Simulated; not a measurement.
# Run report: C3H7NS, molecular dynamics (part 4 of 4)

The same run, continued: C3H7NS; UKS B3LYP-D4/STO-3G. It belongs to a series of runs on one base structure; here: dynamics from the last frame of an earlier run.

Geometry of the input (Å):
```
C  -0.9669  0.4599  0.7722
C  0.3031  0.1575  -0.1286
N  1.3274  0.5815  0.8254
C  0.2599  -1.1270  -1.0353
S  0.1399  0.5615  -1.8737
H  -0.7204  1.3897  1.4922
H  -1.8178  0.7454  0.0621
H  -1.3057  -0.3491  1.2910
H  2.0473  1.2475  0.4967
H  0.7437  1.1796  1.4464
H  -0.9181  -1.6315  -0.9556
H  1.1421  -1.6380  -1.2598
```

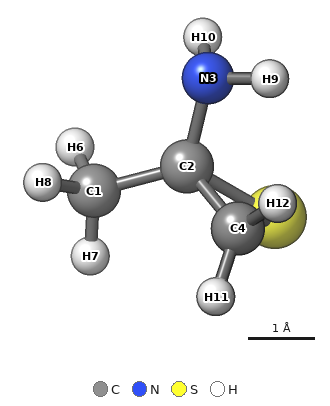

Fig. 1: The geometry at step 207 of the log (ball-and-stick view, seen at a tilt; atoms are numbered from 1 in the order of the input).

## Trajectory as extended XYZ, continued
```
12
Properties=species:S:1:pos:R:3:forces:R:3 step=143 time_fs=35.8 energy=-15370.59896 temperature=905.5
C    -1.2189    0.4260    0.8185    2.1926  -2.7503   0.4731
C     0.1916    0.3004   -0.0119   -0.8779  -0.7615   0.7621
N     1.5628    0.5034    0.6395   -1.2718  -0.3957   0.1790
C     0.3122   -1.0261   -0.8201    5.8574   4.8625  -0.5478
S     0.1561    0.5356   -1.8665    0.0568  -1.3982   1.3574
H    -1.4386    1.3284    1.4251    0.3514  -0.1635  -0.4936
H    -1.9430    0.2133    0.0521   -1.1651   0.6766  -0.7352
H    -1.3136   -0.5345    1.4597    0.5325   1.8929  -0.4413
H     2.0650    0.6523   -0.2579    1.4279   0.0027  -0.6255
H     1.6176    1.4583    1.0541   -0.3943   1.0572   0.4476
H    -0.4563   -1.6321   -0.7395   -5.1424  -4.0137   0.0544
H     1.3248   -1.5621   -0.7197   -1.5671   0.9909  -0.4302
12
Properties=species:S:1:pos:R:3:forces:R:3 step=150 time_fs=37.5 energy=-15370.80427 temperature=1015.7
C    -1.2049    0.4205    0.8166    0.6098   1.6756  -1.3793
C     0.1843    0.2973    0.0045   -0.5058  -0.4140  -0.2569
N     1.5418    0.5119    0.6151   -0.6605   0.2288   1.7650
C     0.3363   -1.0270   -0.8252   -3.5125   2.7858  -0.0124
S     0.1586    0.5320   -1.8573   -0.0591  -1.2003   1.1862
H    -1.4314    1.3994    1.4378    0.6570  -2.1572  -1.7222
H    -1.9583    0.1737    0.0244    0.0342   1.1481   0.5284
H    -1.2744   -0.4532    1.4180    0.2046  -1.0590   1.7958
H     2.0795    0.5794   -0.2490    1.6407  -0.1786  -1.4232
H     1.7195    1.4702    1.0241   -0.9148   0.3575   0.1336
H    -0.5696   -1.6715   -0.7155    0.8962  -0.0153  -0.5510
H     1.2926   -1.4615   -0.7352    1.6102  -1.1714  -0.0639
12
Properties=species:S:1:pos:R:3:forces:R:3 step=157 time_fs=39.2 energy=-15370.27322 temperature=648.9
C    -1.1887    0.4191    0.8105   -0.4317   2.9933  -2.7870
C     0.1742    0.2942    0.0195    0.0665  -0.2188  -1.4560
N     1.5204    0.5207    0.5931    1.7439   1.2640   1.3602
C     0.3516   -1.0207   -0.8317   -7.7982   1.7555   0.3367
S     0.1607    0.5268   -1.8478   -0.2714  -0.8906   0.8385
H    -1.4089    1.4109    1.4035    0.5950  -2.0824  -1.5859
H    -1.9749    0.1631    0.0070    0.8495   1.1844   1.3403
H    -1.2301   -0.4053    1.4254   -0.0662  -2.4833   2.8186
H     2.1351    0.5001   -0.2727    0.0683  -0.2214   0.3072
H     1.7936    1.4938    1.0005   -1.4904  -0.7662  -0.4922
H    -0.6652   -1.7187   -0.7077    3.7154   1.5912  -0.8165
H     1.3023   -1.3962   -0.7574    3.0192  -2.1256   0.1360
12
Properties=species:S:1:pos:R:3:forces:R:3 step=164 time_fs=41.0 energy=-15370.60266 temperature=831.5
C    -1.1737    0.4251    0.7986   -0.2515  -1.3463  -0.7958
C     0.1657    0.2914    0.0313    0.7159  -0.2788  -2.4196
N     1.5039    0.5320    0.5735    3.5229   0.9846   0.6880
C     0.3495   -1.0108   -0.8361   -4.1602   0.0516   0.6108
S     0.1625    0.5208   -1.8379   -0.5402  -0.4632   0.3476
H    -1.3692    1.3700    1.3272    0.1470   0.1134  -0.2370
H    -1.9698    0.1857    0.0258    0.6191   0.7023   1.0169
H    -1.1931   -0.4198    1.5079   -0.1688   0.2612   0.3890
H     2.1891    0.4165   -0.2910   -1.3850   0.1421   1.7362
H     1.8246    1.4989    0.9654   -1.6376  -0.8079  -0.6206
H    -0.6574   -1.7207   -0.7282    3.6506   1.5417  -0.7153
H     1.3823   -1.3898   -0.7815   -0.5121  -0.9006  -0.0001
12
Properties=species:S:1:pos:R:3:forces:R:3 step=171 time_fs=42.8 energy=-15370.63550 temperature=858.0
C    -1.1581    0.4298    0.7856    0.9325  -5.2705   1.3113
C     0.1594    0.2883    0.0368    1.4688  -0.5713  -2.9162
N     1.4946    0.5449    0.5558    3.1096  -0.3655   0.6696
C     0.3375   -1.0017   -0.8379    1.1325   0.1937   0.4251
S     0.1636    0.5149   -1.8273   -0.7979  -0.0546  -0.1791
H    -1.3204    1.3337    1.2508   -0.3574   3.1508   1.4949
H    -1.9484    0.2287    0.0654   -0.5203  -0.0759  -0.1498
H    -1.1650   -0.4353    1.6057   -0.2918   2.1773  -1.7685
H     2.2068    0.3414   -0.2598   -1.5205   0.3534   1.5921
H     1.8093    1.4844    0.9097   -1.1423   0.4652  -0.1021
H    -0.5457   -1.6830   -0.7637    0.9819  -0.1364  -0.4018
H     1.4489   -1.4111   -0.8057   -2.9950   0.1337   0.0246
12
Properties=species:S:1:pos:R:3:forces:R:3 step=178 time_fs=44.5 energy=-15370.52013 temperature=760.9
C    -1.1400    0.4237    0.7754    1.0037  -2.8907   3.6589
C     0.1574    0.2843    0.0344    2.0701  -0.9384  -2.9305
N     1.4924    0.5583    0.5408    0.6837  -1.5247   1.7577
C     0.3291   -0.9909   -0.8385    6.2730   2.8930   0.0258
S     0.1648    0.5080   -1.8164   -0.9804   0.3645  -0.7547
H    -1.2774    1.3783    1.2142   -0.0563   1.7485   0.8676
H    -1.9413    0.2706    0.0966   -1.3636  -0.6198  -0.9666
H    -1.1450   -0.3923    1.6570   -0.3483   2.0869  -2.2275
H     2.1842    0.2762   -0.1885   -0.0751   0.0831   0.0612
H     1.7595    1.4833    0.8521   -0.3307   2.0234   0.4251
H    -0.4110   -1.6576   -0.8090   -3.9246  -3.8020  -0.0683
H     1.4339   -1.4330   -0.8298   -2.9514   0.5763   0.1513
12
Properties=species:S:1:pos:R:3:forces:R:3 step=186 time_fs=46.5 energy=-15370.98096 temperature=1048.5
C    -1.1181    0.4095    0.7743   -0.8150   3.2226   2.5988
C     0.1618    0.2782    0.0238    2.1413  -1.0374  -2.2808
N     1.4939    0.5715    0.5296   -1.4691   0.2888   3.8345
C     0.3353   -0.9702   -0.8388    1.2617  -0.2257  -0.2249
S     0.1653    0.5009   -1.8045   -1.0471   1.0104  -1.6006
H    -1.2370    1.4873    1.2002    0.3596  -1.8819  -0.5992
H    -1.9701    0.3022    0.1024   -0.2915  -0.6380  -0.1600
H    -1.1348   -0.2795    1.6403   -0.3236  -0.0322  -0.2745
H     2.1655    0.2062   -0.1146    1.7095  -0.3194  -1.3861
H     1.6901    1.5445    0.8063    0.0035   0.7458  -0.1710
H    -0.3790   -1.7432   -0.8703   -1.9390  -1.1255   0.0272
H     1.3202   -1.4413   -0.8424    0.4097  -0.0075   0.2366
12
Properties=species:S:1:pos:R:3:forces:R:3 step=193 time_fs=48.2 energy=-15370.35603 temperature=617.4
C    -1.1001    0.4042    0.7803   -2.0328   6.9132  -1.6493
C     0.1718    0.2705    0.0075    1.5941  -0.7264  -1.0026
N     1.4932    0.5832    0.5271   -0.6131   1.4449   3.5077
C     0.3447   -0.9516   -0.8381   -4.7384  -3.9621  -0.9427
S     0.1644    0.4963   -1.7954   -1.0339   1.5255  -2.4663
H    -1.1973    1.5371    1.1795    0.3446  -2.8104  -0.8927
H    -2.0035    0.3094    0.1034    1.0548  -0.5039   0.7952
H    -1.1365   -0.1799    1.6151   -0.2935  -2.7153   3.1186
H     2.1946    0.1421   -0.0845    0.7690   0.6312  -0.3660
H     1.6296    1.6212    0.7654    0.2506  -1.2392  -0.7960
H    -0.4263   -1.8566   -0.9185    0.9919   2.6881   0.4619
H     1.2380   -1.4514   -0.8407    3.7067  -1.2458   0.2324
12
Properties=species:S:1:pos:R:3:forces:R:3 step=200 time_fs=50.0 energy=-15370.35869 temperature=655.2
C    -1.0865    0.4136    0.7824   -1.8674   4.7247  -1.1159
C     0.1848    0.2615   -0.0110    0.8533  -0.3857   0.4243
N     1.4898    0.5956    0.5318    0.7725   1.0132   2.4352
C     0.3432   -0.9432   -0.8387   -3.2244  -6.9096  -1.4292
S     0.1623    0.4933   -1.7884   -0.9720   1.8566  -3.2611
H    -1.1484    1.5074    1.1337    0.0580  -1.4245  -0.4267
H    -2.0063    0.2947    0.1253    1.1982  -0.3791   0.7996
H    -1.1418   -0.1458    1.6662   -0.0371  -1.8538   1.7995
H     2.2453    0.0990   -0.0630   -0.8062   1.7929   0.7676
H     1.5719    1.6702    0.7033    0.6192  -1.8480  -0.8362
H    -0.4508   -1.8957   -0.9454    1.5545   3.5147   0.6906
H     1.2551   -1.4954   -0.8290    1.8513  -0.1013   0.1523
12
Properties=species:S:1:pos:R:3:forces:R:3 step=207 time_fs=51.8 energy=-15370.68619 temperature=809.7
C    -1.0786    0.4323    0.7813   -0.2979  -0.9670   1.7616
C     0.1991    0.2513   -0.0275    0.1604  -0.3054   1.5329
N     1.4872    0.6098    0.5416    0.9290  -0.0666   1.8937
C     0.3333   -0.9514   -0.8439    0.7506  -7.7007  -1.2885
S     0.1591    0.4919   -1.7844   -0.8376   1.9137  -3.7183
H    -1.0978    1.4456    1.0759   -0.3122   2.1551   0.7161
H    -1.9716    0.2700    0.1696   -0.0595  -0.3809  -0.1538
H    -1.1493   -0.1575    1.7603    0.3669   0.3630  -1.6137
H     2.2768    0.1003   -0.0167   -1.2166   1.8845   0.7763
H     1.5303    1.6719    0.6148    0.9188  -0.7989  -0.4706
H    -0.4293   -1.8402   -0.9515    0.7362   2.3892   0.6472
H     1.3284   -1.5441   -0.8085   -1.1380   1.5139  -0.0829
12
Properties=species:S:1:pos:R:3:forces:R:3 step=214 time_fs=53.5 energy=-15370.66136 temperature=808.9
C    -1.0709    0.4488    0.7847    1.2590  -3.2634   3.0324
C     0.2138    0.2390   -0.0397   -0.3914  -0.4591   1.9947
N     1.4856    0.6236    0.5549   -0.2015  -0.6064   2.2515
C     0.3253   -0.9779   -0.8536    5.1832  -3.1932  -0.4821
S     0.1554    0.4924   -1.7845   -0.6472   1.5358  -3.5781
H    -1.0552    1.4448    1.0422   -0.5030   3.4893   1.0839
H    -1.9363    0.2376    0.2086   -1.3361  -0.3811  -1.0235
H    -1.1510   -0.1605    1.8128    0.6089   1.2600  -2.7617
H     2.2755    0.1515    0.0503   -0.0675   0.6930  -0.2150
H     1.5210    1.6527    0.5168    0.8860   0.8815  -0.1478
H    -0.3931   -1.7249   -0.9378   -2.4493  -1.6121   0.2152
H     1.3754   -1.5528   -0.7888   -2.3410   1.6558  -0.3696
12
Properties=species:S:1:pos:R:3:forces:R:3 step=221 time_fs=55.2 energy=-15370.96152 temperature=1053.6
C    -1.0592    0.4603    0.7950    0.9920  -0.2238   2.0730
C     0.2284    0.2263   -0.0476   -0.7919  -0.5312   1.8981
N     1.4827    0.6385    0.5722   -1.6386   0.8889   2.9462
C     0.3307   -1.0129   -0.8654    6.1233   1.1434   0.0277
S     0.1510    0.4941   -1.7888   -0.4233   0.9474  -3.0444
H    -1.0237    1.5330    1.0395   -0.7123   0.0510   0.1773
H    -1.9341    0.1911    0.2223   -0.7116   0.1553  -0.6338
H    -1.1395   -0.1308    1.7858    0.7073   0.8691  -1.6463
H     2.2726    0.2209    0.1160    1.7818  -0.9813  -1.4338
H     1.5368    1.6570    0.4171    0.5117   0.9756   0.1152
H    -0.4277   -1.6499   -0.9177   -4.3288  -3.7869   0.0324
H     1.3565   -1.5140   -0.7836   -1.5097   0.4925  -0.5116
12
Properties=species:S:1:pos:R:3:forces:R:3 step=228 time_fs=57.0 energy=-15371.13869 temperature=1177.6
C    -1.0452    0.4710    0.8097    0.0295   3.0220  -1.8554
C     0.2418    0.2135   -0.0505   -1.1258  -0.4349   1.3395
N     1.4770    0.6564    0.5944    0.0122   2.4350   1.8459
C     0.3500   -1.0474   -0.8784   -3.1526   1.0898  -0.1228
S     0.1457    0.4964   -1.7966   -0.1681   0.2848  -2.3139
H    -1.0122    1.6260    1.0478   -0.7476  -2.5491  -0.4152
H    -1.9478    0.1484    0.2220    0.6157   0.8743   0.2335
H    -1.1086   -0.0788    1.7142    0.5636  -0.8925   1.7289
H     2.3111    0.2649    0.1435    0.8707  -1.0655  -0.9589
H     1.5696    1.6911    0.3178   -0.0807  -0.5762   0.6651
H    -0.5681   -1.6701   -0.8982    0.8966  -0.3528   0.1799
H     1.2968   -1.4657   -0.7926    2.2867  -1.8349  -0.3266
12
Properties=species:S:1:pos:R:3:forces:R:3 step=235 time_fs=58.8 energy=-15370.53832 temperature=817.5
C    -1.0323    0.4874    0.8207   -0.4695   3.4001  -4.3005
C     0.2523    0.1980   -0.0504   -1.2782  -0.1597   0.7156
N     1.4709    0.6786    0.6204    2.8379   2.4544  -0.0388
C     0.3624   -1.0793   -0.8903   -7.3425   1.4252   0.1082
S     0.1399    0.4988   -1.8062    0.0386  -0.4226  -1.5453
H    -1.0218    1.6461    1.0473   -0.5572  -2.6337  -0.4713
H    -1.9467    0.1314    0.2249    1.1622   1.1514   0.7190
H    -1.0628   -0.0466    1.6910    0.4083  -1.9161   3.5954
H     2.3708    0.2847    0.1426   -1.3656  -0.3960   0.2973
H     1.6029    1.7140    0.2329   -0.6001  -1.4406   1.1861
H    -0.6889   -1.7105   -0.8732    3.8318   1.0560  -0.0014
H     1.3021   -1.4645   -0.8054    3.3344  -2.5183  -0.2644
12
Properties=species:S:1:pos:R:3:forces:R:3 step=243 time_fs=60.8 energy=-15370.93481 temperature=1079.9
C    -1.0216    0.5145    0.8215    0.4921  -1.7910  -0.7685
C     0.2618    0.1790   -0.0478   -1.0904   0.3272   0.2510
N     1.4723    0.7104    0.6499    3.4831   1.0055  -1.2324
C     0.3574   -1.1146   -0.9044   -2.5536   0.8116   0.8351
S     0.1335    0.5010   -1.8200    0.2097  -1.1359  -0.6934
H    -1.0521    1.5862    1.0244   -0.2409   0.3225   0.0585
H    -1.9057    0.1533    0.2495    0.1656   0.5847   0.3118
H    -0.9939   -0.0602    1.7688    0.1156   0.3357  -0.0941
H     2.3919    0.2939    0.1457   -2.0593  -0.1575   1.0029
H     1.6202    1.6905    0.1727   -0.7561  -0.6184   1.1422
H    -0.6967   -1.7222   -0.8481    3.6607   0.8030  -0.2382
H     1.4041   -1.5369   -0.8246   -1.4265  -0.4873  -0.5748
12
Properties=species:S:1:pos:R:3:forces:R:3 step=250 time_fs=62.5 energy=-15370.73833 temperature=975.5
C    -1.0104    0.5355    0.8185    2.2765  -6.0282   1.7316
C     0.2688    0.1627   -0.0445   -0.8257   0.8860   0.1016
N     1.4802    0.7402    0.6716    1.8728  -0.9881  -0.9699
C     0.3445   -1.1443   -0.9155    2.6908   2.4548   0.9170
S     0.1283    0.5019   -1.8322    0.3034  -1.7079  -0.0022
H    -1.0817    1.5402    1.0012   -0.0517   3.7175   0.6979
H    -1.8668    0.1898    0.2834   -1.3793  -0.3820  -0.5144
H    -0.9262   -0.0700    1.8434   -0.3781   1.6860  -2.3972
H     2.3473    0.2898    0.1744   -0.9260  -0.4272   0.8151
H     1.6167    1.6492    0.1544   -0.5224   1.1456   0.3570
H    -0.5924   -1.7041   -0.8369    0.3513  -1.0082  -0.1908
H     1.4574   -1.6178   -0.8584   -3.4115   0.6517  -0.5457
12
Properties=species:S:1:pos:R:3:forces:R:3 step=257 time_fs=64.2 energy=-15370.60255 temperature=887.8
C    -0.9926    0.5453    0.8200    1.9701  -3.7899   2.1215
C     0.2733    0.1472   -0.0409   -0.4983   1.4436  -0.0196
N     1.4910    0.7675    0.6907   -0.8224  -1.7062  -0.1165
C     0.3386   -1.1678   -0.9248    6.7859   5.6670   0.4571
S     0.1233    0.5008   -1.8445    0.3695  -2.2088   0.6291
H    -1.1127    1.5862    0.9985    0.4208   1.7096   0.2393
H    -1.8620    0.2141    0.3032   -1.5070  -0.7355  -0.4992
H    -0.8725   -0.0260    1.8524   -0.6276   1.4616  -2.2771
H     2.2799    0.2754    0.2248    1.2356  -1.0740  -0.0759
H     1.5995    1.6377    0.1479   -0.1522   1.9901  -0.2909
H    -0.4844   -1.7154   -0.8307   -4.4640  -3.6968   0.2121
H     1.4065   -1.6818   -0.9029   -2.7102   0.9394  -0.3801
12
Properties=species:S:1:pos:R:3:forces:R:3 step=264 time_fs=66.0 energy=-15370.98549 temperature=1135.7
C    -0.9697    0.5464    0.8272   -0.7801   0.5622  -0.4975
C     0.2768    0.1353   -0.0378   -0.1617   1.7760  -0.2134
N     1.5009    0.7912    0.7070   -2.1638  -0.8260  -0.5171
C     0.3456   -1.1791   -0.9327    0.3968   4.7572   0.7099
S     0.1185    0.4985   -1.8556    0.4176  -2.5326   1.0825
H    -1.1351    1.6762    1.0074    1.0295  -1.7213  -0.5114
H    -1.8952    0.2153    0.3129    0.1408  -0.2761   0.4435
H    -0.8403    0.0637    1.8034   -0.4083  -0.0874   0.2685
H     2.2423    0.2337    0.2723    2.1494  -0.8544  -0.5481
H     1.5753    1.6797    0.1369    0.2503   0.5094   0.1541
H    -0.4832   -1.8194   -0.8231   -1.8405  -1.1890  -0.0930
H     1.2782   -1.7215   -0.9555    0.9700  -0.1179  -0.2780
```

## Summary

```csv
quantity,value
outcome,finished
mean temperature over the second half,884 K
trajectory,"264 steps, 66 fs"
ensemble,nvt_langevin
temperature in the input,400.0 K
time step,0.25 fs
potential energy (last step),−15370.9857 eV
mean-field energy (last step),−15370.5654 eV
largest force (length of the vector) (last step),4.826 eV/Å
wall time,11 min
peak memory,0.16 GiB
```

So short a trajectory is not equilibrated. The logged temperature at the start can lie below the typed one, since it is counted over all degrees of freedom. The mean temperature stays far from the 400 K of the thermostat over the second half: the run isn't equilibrated.
